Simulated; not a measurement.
# Screening in H6PbCI3N (CH3NH3PbI3)

How strongly does H6PbCI3N (CH3NH3PbI3) screen? Routes: perturbation theory and the RPA step of G0W0.

Method: linear response on PBEsol, plane waves, PAW.

The structure was built from a prototype and need not be the compound's stable phase.

In doubt: the program warns that the response may not be converged on this k-mesh (step 2), which bears on dielectric and field responses.

## 1. The structure

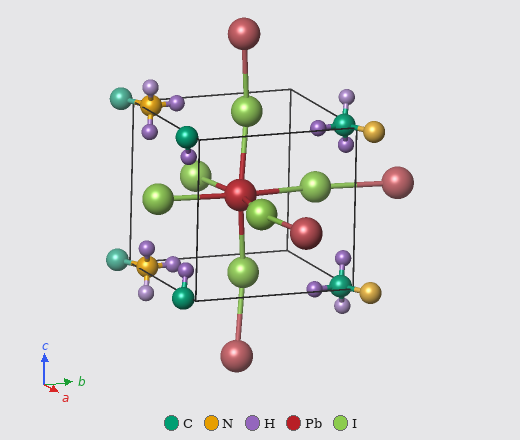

The starting structure, seen slightly off an axis (carbon teal, nitrogen orange, hydrogen purple, lead red, iodine green). Some periodic images of atoms are drawn too.

The structure was relaxed with PBEsol-D3(BJ). The runs that relaxed it are not among those shown. Spin-orbit coupling is left out unless a step names it. The default PAW set here is soft_2. Its files were made with PBE.

## 2. Response to a homogeneous field

ε∞ sets how strongly the crystal screens. Perturbation theory gives it with local fields and without a sum over empty bands.

This step: dielectric response by perturbation theory, PBEsol, plane waves, PAW.

File input.yaml:

```yaml
crystal:
  lattice:
    - [6.2011612532, 0.0214916833, 0.0032272617]
    - [0.0214916833, 6.2709941061, -0.0028709233]
    - [0.0032272617, -0.0028709233, 6.1090437724]
  atoms:
    - { symbol: C, position: [0.9112110935, 0.9576718953, 0.9996988103] }
    - { symbol: "N", position: [0.126346717, 0.0579547956, 0.0002658709] }
    - { symbol: H, position: [0.9323985377, 0.783606171, 0.9983685453] }
    - { symbol: H, position: [0.2162203099, 1.015149571, 0.8617758637] }
    - { symbol: H, position: [0.823409493, 0.0090650962, 0.8525145161] }
    - { symbol: H, position: [0.118950993, 0.2237687831, 0.0012519658] }
    - { symbol: H, position: [0.8233506839, 0.0072511031, 0.1477688963] }
    - { symbol: H, position: [0.2160093061, 1.0138886177, 0.1381943464] }
    - { symbol: Pb, position: [0.4884799531, 0.4861077303, 0.4999309968] }
    - { symbol: I, position: [0.4222418864, 0.5429610874, -2.66964e-05] }
    - { symbol: I, position: [0.4383537462, -0.0159519279, 0.5001482389] }
    - { symbol: I, position: [-0.0264469183, 0.4177691413, 0.4998244199] }
kpoints:
  mp_grid: { grid: [4, 4, 4] }
hamiltonian:
  xc: pbesol
scf:
  occupations: { method: fixed }
dielectric: {}
```

Run with:

```bash
$ dft run input.yaml --threads 3 --pin off --max-ram 92160MiB --backend cuda --events-out ev --progress --plain --runs-dir out --devices 1 --max-vram 13GiB  # rebuilt from the run's record
```

Numbers of over 12 decimals in the logs are rounded to 6 here.

Output:

```text
GPUs: using 1 of 1 available (devices: 1).
Engine: dft, x86_64-unknown-linux-gnu
Pseudopotentials: kind: paw
Pseudopotential: C, paw, valence charge 4, recommended cutoff 420 eV (normal), C.paw
Pseudopotential: N, paw, valence charge 5, recommended cutoff 420 eV (normal), N.paw
Pseudopotential: H, paw, valence charge 1, recommended cutoff 420 eV (normal), H.paw
Pseudopotential: Pb, paw, valence charge 14, recommended cutoff 420 eV (normal), Pb.paw
Pseudopotential: I, paw, valence charge 17, recommended cutoff 420 eV (normal), I.paw
Functional definition: PBEsol
  exchange = pbesol_x
  correlation = pbesol_c
device memory: the entry about to start is reckoned to put 4.0 GiB on a device that reports 39.7 GiB free (of which the cap on the GPU budget leaves the run 13.0 GiB)
GPU FFT provider: cuFFT
GPU libraries: cuBLAS 13.8.2, cuFFT 12.4.0, cuSOLVER 12.3.4
Crystal: 12 atoms, lattice volume = 237.562 Å³
Basis set: ecut = 420 eV, 4641 PW (Γ), exchange–correlation on 90×90×90 points (8 copies of the dense FFT grid, shifted against one another)
Bands: 52, of which v1, the nominal top of the filled ones, is band 40 counted from 1 (39 counted from 0)
Symmetry: 1 space group operations
k-points: 36 of 64 (time reversal used)
Non-local potential: C, projectors of the file, l = 0: 2, l = 1: 2, l = 2: 1
Non-local potential: N, projectors of the file, l = 0: 2, l = 1: 2, l = 2: 1
Non-local potential: H, projectors of the file, l = 0: 2, l = 1: 1
Non-local potential: Pb, projectors of the file, l = 0: 2, l = 1: 2, l = 2: 2, l = 3: 2
Non-local potential: I, projectors of the file, l = 0: 2, l = 1: 2, l = 2: 2, l = 3: 2
PAW form: soft (Blöchl's): semilocal exchange-correlation on the pseudo side does not see the compensation charge
PAW frozen core: C, regenerated for the run's functional, and the local potential with it (the file was generated under x = pbe(κ = 0.804, μ = 0.219515), c = pbe(β = 0.066725))
PAW frozen core: N, regenerated for the run's functional, and the local potential with it (the file was generated under x = pbe(κ = 0.804, μ = 0.219515), c = pbe(β = 0.066725))
PAW frozen core: Pb, regenerated for the run's functional, and the local potential with it (the file was generated under x = pbe(κ = 0.804, μ = 0.219515), c = pbe(β = 0.066725))
PAW frozen core: I, regenerated for the run's functional, and the local potential with it (the file was generated under x = pbe(κ = 0.804, μ = 0.219515), c = pbe(β = 0.066725))
PAW one-centre angular grid: C, 110 points (default); XC on 64 Gauss nodes
PAW one-centre angular grid: N, 110 points (default); XC on 64 Gauss nodes
PAW one-centre angular grid: H, 110 points (default); XC on 64 Gauss nodes
PAW one-centre angular grid: Pb, 590 points (default); XC on 64 Gauss nodes
PAW one-centre angular grid: I, 590 points (default); XC on 64 Gauss nodes
Initial density: superposition of atomic densities (neutral atoms: chi_scale 0, normalization atom), corrected by the library's trained network
Initial wavefunctions: pseudopotential atomic-orbital guess
GPU buffer pool allocated for 91125 grid points (all kernels)
GPU transforms: local potential and band sums: pruned to the plane-wave sphere, on 45×45×45
Functional: x = pbesol(κ = 0.804, μ = 0.123457), c = pbesol(β = 0.046)
SCF iter   1: F=—  HF=-34775.615755 eV  |F-HF|=—  |Δ(HF+E_count)|=         —  Δρ=3.28e-3  dr2=2.00e-2  ethr=1.77e-3  ⟨swp⟩=5.5  Hψ=6676  notcnv=0  defer=339
preconditioner: auto → Resta (q_TF=auto, 2.276 Å⁻¹)  ε∞=2.5  [insulator: Δε(μ)=1.676 eV  Ē_g=13.475 eV  n_scr=48 (ndim 8)  ℏωp=16.7 eV  f_vac=0.145  ε∞_Penn≈2.5]
SCF iter   2: F=—  HF=-34775.611063 eV  |F-HF|=—  |Δ(HF+E_count)|=   4.69e-3  Δρ=1.67e-3  dr2=5.11e-3  ethr=2.51e-5  ⟨swp⟩=3.2  Hψ=3297  notcnv=0  defer=360
SCF iter   3: F=—  HF=-34775.611378 eV  |F-HF|=—  |Δ(HF+E_count)|=   3.15e-4  Δρ=5.46e-4  dr2=6.78e-4  ethr=6.39e-6  ⟨swp⟩=2.2  Hψ=3160  notcnv=0  defer=360
SCF iter   4: F=—  HF=-34775.611394 eV  |F-HF|=—  |Δ(HF+E_count)|=   1.63e-5  Δρ=1.62e-4  dr2=6.37e-5  ethr=8.47e-7  ⟨swp⟩=2.8  Hψ=3621  notcnv=0  defer=360
SCF iter   5: F=—  HF=-34775.611132 eV  |F-HF|=—  |Δ(HF+E_count)|=   2.62e-4  Δρ=7.33e-5  dr2=1.24e-5  ethr=7.97e-8  ⟨swp⟩=2.0  Hψ=3108  notcnv=0  defer=358
SCF iter   6: F=—  HF=-34775.611597 eV  |F-HF|=—  |Δ(HF+E_count)|=   4.65e-4  Δρ=2.25e-5  dr2=1.35e-6  ethr=1.55e-8  ⟨swp⟩=2.0  Hψ=3111  notcnv=0  defer=352
SCF iter   7: F=—  HF=-34775.611599 eV  |F-HF|=—  |Δ(HF+E_count)|=   2.15e-6  Δρ=5.00e-6  dr2=8.84e-8  ethr=1.69e-9  ⟨swp⟩=2.0  Hψ=2563  notcnv=0  defer=353
SCF iter   8: F=—  HF=-34775.611600 eV  |F-HF|=—  |Δ(HF+E_count)|=   2.02e-7  Δρ=1.52e-6  dr2=7.57e-9  ethr=1.10e-10  ⟨swp⟩=2.4  Hψ=3275  notcnv=0  defer=355
SCF iter   9: F=—  HF=-34775.611600 eV  |F-HF|=—  |Δ(HF+E_count)|=   2.24e-8  Δρ=5.72e-7  dr2=7.75e-10  ethr=9.46e-12  ⟨swp⟩=2.0  Hψ=3104  notcnv=0  defer=356
SCF iter  10: F=-34775.611600 eV  HF=-34775.611600 eV  |F-HF|=4.37e-11  |Δ(HF+E_count)|=    0.00e0  Δρ=1.46e-7  dr2=5.76e-11  ethr=1.00e-12  ⟨swp⟩=17.8  Hψ=11648  notcnv=0
SCF 1 converged in 10 iterations: F = -34775.611600 eV  dr2 = 5.76e-11
  greatest PAW one-centre occupation: 0.999 electrons in one spin orbital (limit 2), on the I atom at site 9 (counted from 0), in its partial waves of l = 2
the response reads at least the filled bands of the reference SCF and the lowest empty band at each k-point, and that SCF's band table does not vouch for those bands. The notice of the band table in this run's record says why
device memory: the entry about to start is reckoned to put 0.1 GiB (of the 0.2 GiB reckoned in all, the device holds 0.1 GiB already) on a device that reports 38.8 GiB free (of which the cap on the GPU budget leaves the run 12.9 GiB)
device memory: the entry about to start is reckoned to put 2.8 GiB (of the 3.0 GiB reckoned in all, the device holds 0.1 GiB already) on a device that reports 38.8 GiB free (of which the cap on the GPU budget leaves the run 12.9 GiB)
DFPT response loops at Γ: preconditioner auto → Resta (q_TF=auto, 2.276 Å⁻¹)  ε∞=6.0 (no band partly filled); β = 1.00, the filter's whole step (`scf.mixing.beta` (0.50) is not read by the response loops at its default; to damp them type it under 1.00, their step now; it binds the ground state too); Broyden in place of MSR1
── the response to a field inside a basis, on 10×10×10 k-points: an SCF that follows is theirs, and a resumed run solves both again ──
device memory: the entry about to start is reckoned to put 3.3 GiB on a device that reports 42.2 GiB free (of which the cap on the GPU budget leaves the run 12.8 GiB)
GPU FFT provider: cuFFT
GPU libraries: cuBLAS 13.8.2, cuFFT 12.4.0, cuSOLVER 12.3.4
Bands: 41, of which v1, the nominal top of the filled ones, is band 40 counted from 1 (39 counted from 0)
k-points: 500 of 1000 (time reversal used)
Initial density: handed on by an earlier stage of this run
Initial wavefunctions: pseudopotential atomic-orbital guess (no wavefunctions were taken with the density)
GPU buffer pool allocated for 91125 grid points (all kernels)
GPU transforms: band sums: pruned to the plane-wave sphere, on 45×45×45
Eigensolver: Dense (500 Hₖ)
SCF iter   1: F=—  HF=-34775.557065 eV  |F-HF|=—  |Δ(HF+E_count)|=         —  Δρ=4.63e-4  dr2=4.35e-4  ethr=1.00e-1
preconditioner: auto → Resta (q_TF=auto, 2.276 Å⁻¹)  ε∞=3.5  [insulator: Δε(μ)=1.618 eV  Ē_g=10.547 eV  n_scr=48 (ndim 8)  ℏωp=16.7 eV  f_vac=0.139  ε∞_Penn≈3.5]
SCF iter   2: F=—  HF=-34775.557032 eV  |F-HF|=—  |Δ(HF+E_count)|=   3.36e-5  Δρ=2.38e-4  dr2=1.05e-4  ethr=5.43e-7
SCF iter   3: F=—  HF=-34775.557030 eV  |F-HF|=—  |Δ(HF+E_count)|=   1.92e-6  Δρ=2.53e-5  dr2=1.26e-6  ethr=1.31e-7
SCF iter   4: F=—  HF=-34775.557030 eV  |F-HF|=—  |Δ(HF+E_count)|=   4.04e-7  Δρ=8.20e-6  dr2=2.04e-7  ethr=1.58e-9
SCF iter   5: F=-34775.557030 eV  HF=-34775.557030 eV  |F-HF|=7.69e-9  |Δ(HF+E_count)|=   7.55e-8  Δρ=3.75e-6  dr2=3.15e-8  ethr=2.55e-10
SCF 1 converged in 5 iterations: F = -34775.557030 eV  dr2 = 3.15e-8
  greatest PAW one-centre occupation: 0.999 electrons in one spin orbital (limit 2), on the I atom at site 11 (counted from 0), in its partial waves of l = 2
device memory: the entry about to start is reckoned to put 0.1 GiB (of the 3.0 GiB reckoned in all, the device holds 2.9 GiB already) on a device that reports 33.5 GiB free (of which the cap on the GPU budget leaves the run 10.7 GiB)
DFPT response loops at Γ: preconditioner auto → Resta (q_TF=auto, 2.276 Å⁻¹)  ε∞=6.1 (no band partly filled); β = 1.00, the filter's whole step (`scf.mixing.beta` (0.50) is not read by the response loops at its default; to damp them type it under 1.00, their step now; it binds the ground state too); Broyden in place of MSR1
WARN: field response: inside a basis, on 10×10×10 points, no mesh in reach settles it: take ε∞, Z* and everything formed from them with what they may err, as stated (eps_inf_uncertainty, zstar_uncertainty_e), and compare with field_mesh: kpoints on a denser kpoints.mp_grid
SCF converged after 10 iterations
Free energy (F): -34775.611600 eV
Harris-Foulkes:  -34775.611600 eV  (|F-HF|=4.37e-11)
Internal energy: -34775.611600 eV  (E = F + TS)
E sigma→0 (E₀):  -34775.611600 eV
Fermi energy:    3.751250 eV
--- Per-component energies (eV) ---
  E_band       = -1438.281209
  E_kinetic    = 1159.566039
  E_local      = -8978.451119  (includes V_loc(G=0)·N_el)
  E_nonlocal   = 169.062092
  E_hartree    = 4272.836673
  E_xc         = -759.150820
  E_vxc        = -719.810933  (∫ρ·V_xc dr)
  E_paw        = -24685.475530  (= ΣΔE_a)
  E_vpaw       = -1614.313157  (= ΣTr[D̂ρ^β])
  E_aug_tail   = -0.007359  (compensation charges beyond the density's cutoff)
  E_ewald      = -5955.339319
  E_core_change = 1.347742  (= ΣΔE_core)
  E_smearing   = -0.000000  (= −TS)
  E_closure    = 0.000000  (closes the sum)
  Σ components = -34775.611600   (vs F -34775.611600, Δ=0.00e0)
--- Band table (eV; the first three rows and the last of 36) ---
  k-point 0: bands = [... 36 lower, 2.4573, 2.5052, 2.6697, 2.7550, 7.2962, 8.1066, 8.1141, 8.5089, ... 8 higher]
  k-point 1: bands = [... 36 lower, 2.4294, 2.5236, 2.6786, 2.7911, 7.5711, 7.7987, 8.1001, 8.7385, ... 8 higher]
  k-point 2: bands = [... 36 lower, 2.4986, 2.6143, 2.6896, 3.1372, 6.3426, 8.0032, 8.6806, 8.8449, ... 8 higher]
  k-point 35: bands = [... 36 lower, 2.7826, 3.0316, 3.0539, 3.7513, 5.4206, 5.5013, 5.7795, 8.1380, ... 8 higher]
--- Dielectric response (ions clamped): 3 representative field directions + reference, inside a basis on a mesh of 1000 k-points (Σ response iterations 18) ---
  ε∞ (high-frequency dielectric tensor):
        6.120913    -0.212344     0.001276
       -0.212344     5.924173    -0.001925
        0.001276    -0.001925     5.974078
  Born effective charges Z* (e; rows j = field, columns β = displacement):
    site 0:
         0.43046    0.16283    0.00025
         0.19358    0.05836    0.00025
         0.00106    0.00105   -0.03236
    site 1:
        -0.70714   -0.13083    0.00265
        -0.10475   -0.57994   -0.00288
         0.00396   -0.00113   -1.05918
    site 2:
         0.13626   -0.03786    0.00029
         0.00721    0.00017    0.00023
         0.00069   -0.00027    0.15000
    site 3:
         0.36350   -0.15710   -0.38339
        -0.14022    0.34508    0.02463
        -0.42666    0.03354    0.89677
    site 4:
         0.09869    0.03731    0.00421
         0.00973    0.13218    0.00604
         0.01458    0.01361    0.09409
    site 5:
         0.34201    0.23920   -0.00289
         0.18774    0.64382    0.00217
        -0.00284    0.00190    0.46500
    site 6:
         0.09947    0.03663   -0.00443
         0.00884    0.13336   -0.00392
        -0.01595   -0.01279    0.09196
    site 7:
         0.36280   -0.16024    0.38028
        -0.14018    0.34844   -0.02087
         0.42296   -0.03405    0.89232
    site 8:
         4.71397   -0.25912    0.00450
        -0.21320    4.35764   -0.00682
         0.00401   -0.00352    4.56686
    site 9:
        -0.63082   -0.05696   -0.00038
        -0.05872   -0.75289    0.00134
        -0.00244    0.00091   -4.31846
    site 10:
        -0.71509    0.20442    0.00116
        -0.00487   -4.05097    0.00203
         0.00180    0.00087   -1.03322
    site 11:
        -4.49413    0.12171   -0.00224
         0.25482   -0.63524   -0.00220
        -0.00116   -0.00011   -0.71378
  Z* charge neutrality: 1.496e-2 e pre-enforcement
  solved inside a basis spanned on kpoints, on 10×10×10 k-points, which do not settle them: ε∞ is read to err by 6.9e-2, Z* by 8.7e-2 e (field_mesh: kpoints solves on kpoints); Z* is corrected for what the basis lacks
```

It took 3.3 min on 1 × NVIDIA H100 80GB HBM3 (shared by 6 runs) with 3 threads of AMD EPYC 7R13 (Zen 3), shared host; peak memory 19 GiB.

Numbers from this step:

```yaml
stated_error_of_eps_infinity: 0.069
```

One over ε∞ averages 0.17, under the quarter of exact exchange in PBE0, which by this rule of thumb may open the gap too far.

High-frequency dielectric tensor:

```
 6.12 -0.21  0.00
-0.21  5.92  0.00
 0.00  0.00  5.97
```

Born effective charge (e), principal values of the symmetric part by kind of site:

| atom | atoms with these values | low | middle | high | mean |
| --- | --- | --- | --- | --- | --- |
| C1 | 1 | -0.03 | -0.01 | 0.50 | 0.15 |
| N2 | 1 | -1.06 | -0.78 | -0.51 | -0.78 |
| H3 | 1 | 0.00 | 0.14 | 0.15 | 0.10 |
| H4 | 2 | 0.09 | 0.39 | 1.13 | 0.54 |
| H5 | 2 | 0.08 | 0.09 | 0.15 | 0.11 |
| H6 | 1 | 0.23 | 0.47 | 0.75 | 0.48 |
| Pb9 | 1 | 4.24 | 4.57 | 4.83 | 4.55 |
| I10 | 1 | -4.32 | -0.78 | -0.61 | -1.90 |
| I11 | 1 | -4.05 | -1.03 | -0.71 | -1.93 |
| I12 | 1 | -4.50 | -0.71 | -0.63 | -1.95 |

In full for Pb9:

```
 4.71 -0.26  0.00
-0.21  4.36 -0.01
 0.00  0.00  4.57
```

## 3. RPA screening from the G0W0 run

G0W0 replaces the xc potential by the self-energy, built once from these orbitals. Only a window of levels is corrected, while the sums run over the empty bands that the input names.

This step: G0W0 on PBEsol, plane waves, PAW.

input.yaml: that of step 2 with these lines changed.

```diff
@@ -24,2 +24,7 @@
   occupations: { method: fixed }
-dielectric: {}
+gw:
+  n_empty_bands: 799
+  ecut_chi: 130.0
+  qp_bands: [v4, c4]
+  qp_kpoints: band_edges
+  screening: { model: contour_deformation }
```

Output:

```text
GPUs: using 1 of 1 available (devices: 1).
[...]
GPU FFT provider: cuFFT
GPU libraries: cuBLAS 13.8.2, cuFFT 12.4.0, cuSOLVER 12.3.4
Crystal: 12 atoms, lattice volume = 237.562 Å³
Basis set: ecut = 420 eV, 4641 PW (Γ)
Bands: 52, of which v1, the nominal top of the filled ones, is band 40 counted from 1 (39 counted from 0)
Symmetry: 1 space group operations
[...]
k-points: 36 of 64 (time reversal used)
[...]
0    44      8.5093    -4.2710    -3.6183    -8.1797  0.7915     8.8017     8.7997  root
[...]
35    41      5.4207    -8.8242    -3.2194   -12.3172  0.7795     5.6957     5.6944  root
    35    42      5.5014    -8.5868    -3.2715   -12.1589  0.7810     5.8037     5.8021  root
    35    43      5.7796    -8.9756    -3.2510   -12.5051  0.7780     6.0596     6.0581  root
    35    44      8.1381    -4.6060    -3.6858    -8.7559  0.7970     8.6067     8.6022  root
[key lines of the parts left out:]
SCF converged after 7 iterations
Free energy (F): -34775.611637 eV
Fermi energy:    3.751363 eV
```

It took 6 min on 1 × NVIDIA H100 80GB HBM3 (shared by 6 runs) with 3 threads; peak memory 7.5 GiB.

Numbers from this step:

```
bands summed                                 : 839
RPA ε∞ on this mesh (eigenvalues)            : 6.554, 6.558, 6.834
plane waves in the screening matrix          : 783
G0W0 gap on the mesh                         : 2.483 eV
k of the valence top                         : -0.5, -0.5, -0.5
k of the conduction bottom                   : -0.5, -0.5, -0.5
starting gap on the mesh                     : 1.669 eV
least direct G0W0 gap on the computed points : 2.483 eV
```

The gap on the mesh goes from 1.67 eV to 2.48 eV, a correction of +0.81 eV. Between the two edge states, bare exchange in place of the xc potential would open the gap by 4.48 eV, and correlation takes back 3.67 eV.

Mean over the mesh in bins of 0.25 1/Å. The static inverse dielectric function, diagonal by length of q+G:

| length of q+G (Å⁻¹) | static inverse dielectric function, diagonal |
| --- | --- |
| 0.32 | 0.253 |
| 0.56 | 0.328 |
| 0.78 | 0.398 |
| 1.01 | 0.468 |
| 1.27 | 0.541 |
| 1.51 | 0.606 |
| 1.76 | 0.666 |
| 2.01 | 0.721 |
| 2.26 | 0.764 |
| 2.50 | 0.800 |
| 2.75 | 0.831 |
| 3.01 | 0.857 |
| 3.25 | 0.880 |
| 3.50 | 0.900 |
| 3.75 | 0.917 |
| 4.00 | 0.931 |
| 4.25 | 0.943 |
| 4.50 | 0.953 |
| 4.75 | 0.961 |
| 5.00 | 0.968 |
| 5.25 | 0.974 |
| 5.50 | 0.979 |
| 5.73 | 0.983 |

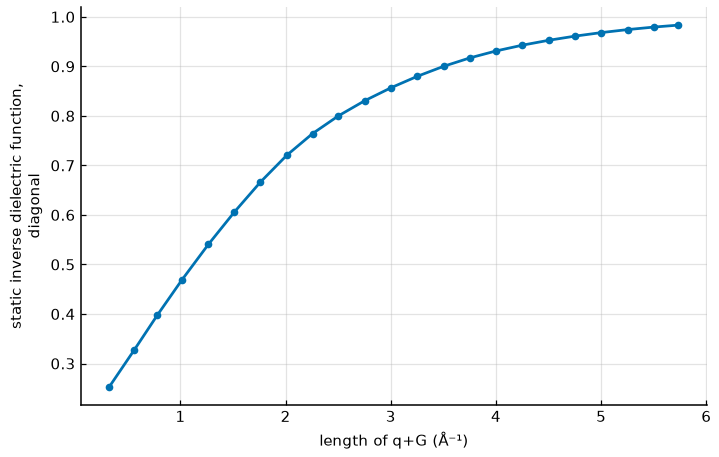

Static inverse dielectric function, diagonal, plotted against length of q+G.

## 4. The values together

Times are wall times on 1 × NVIDIA H100 80GB HBM3 (shared by 6 runs) with 3 threads of AMD EPYC 7R13 (Zen 3), shared host, good to a factor of about two.

| method | mesh | ε∞, low | middle | high | mean | time |
| --- | --- | --- | --- | --- | --- | --- |
| perturbation theory (local fields and xc kernel) | 4×4×4 (response on 1000 points) | 5.79 | 5.97 | 6.26 | 6.01 | 3.3 min |
| RPA with local fields, on the GW mesh | 4×4×4 | 6.55 | 6.56 | 6.83 | 6.65 | 6 min |

## 5. Results

| Property | Result |
| --- | --- |
| perturbation theory (local fields and xc kernel) | 5.79, 5.97, 6.26 |
| RPA with local fields, on the GW mesh | 6.55, 6.56, 6.83 |

In words: Mean Born effective charge: C1 0.15, N2 -0.78, H3 0.10, H4 0.54, H5 0.11, H6 0.48 e. The RPA values on the 4×4×4 mesh average 1.11 times those of perturbation theory (means 6.65 and 6.01). Without the xc kernel RPA should lie a little lower; it lies higher here. Perturbation theory sums its response on a denser mesh of its own, so the coarser sum of the GW run is the likely cause. Ions are clamped, so the lattice part of the static constant is not in these numbers.

[Paths, hosts, dates, memory and timing lines, banners, echoed tables and standing remarks are left out of the program output.]

[Logs are printed without paths, hosts, clocks, repeated set-up lines and the standing remarks that a program may print on its own settings, such as how far it seeks lower states.]

[Runs of the session that timed out or met a known fault of the program may be left out.]

[Cells called generated may have been cut or substituted from an entry of the Crystallography Open Database or the Materials Project.]

[Hosts, paths, dates, database ids (printed as entryN), source tags and the programs' standing remarks are cut or masked in the printed files.]
